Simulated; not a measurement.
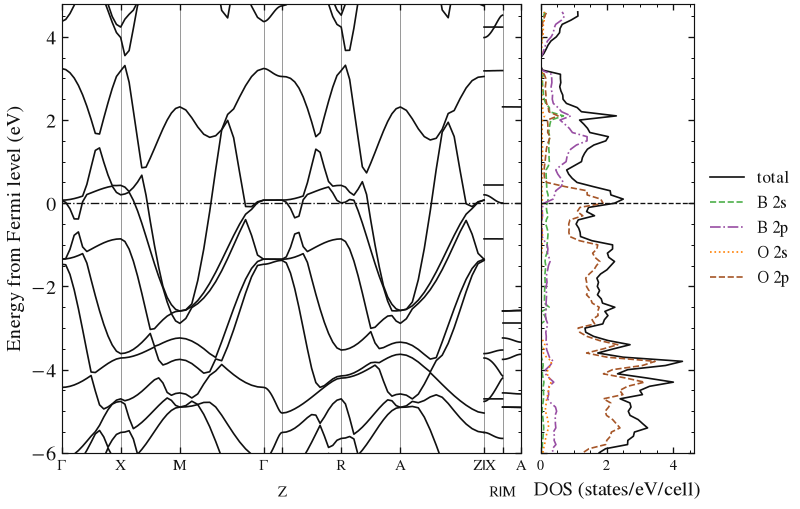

Band structure and density of states. Energies are counted from the Fermi level. The partial curves are projected on Löwdin-orthogonalised atomic shells.

Structure: B2O3, space group P4/mmm (No. 123), 5 atoms in the cell.

Method: DFT PBE, scalar-relativistic, plane waves, PAW, no spin polarisation, 14×14×6 k mesh, 420 eV cutoff.

**Metal, semiconductor or insulator?**

A metal: 2 bands cross the Fermi level along this path.

**Which states dominate at the Fermi level?**

By projected weight, the states within 0.3 eV of the Fermi level are O 2p (75 %).

The structure is an invented one, so it need not be a known or stable phase.

Time and hardware: the PBE single point behind this (5 atoms in its input) took 52 s (wall time) on one thread of Arm Neoverse V1, with a peak memory of 0.41 GiB. The host was shared, so the time is rough. The program was a development build.
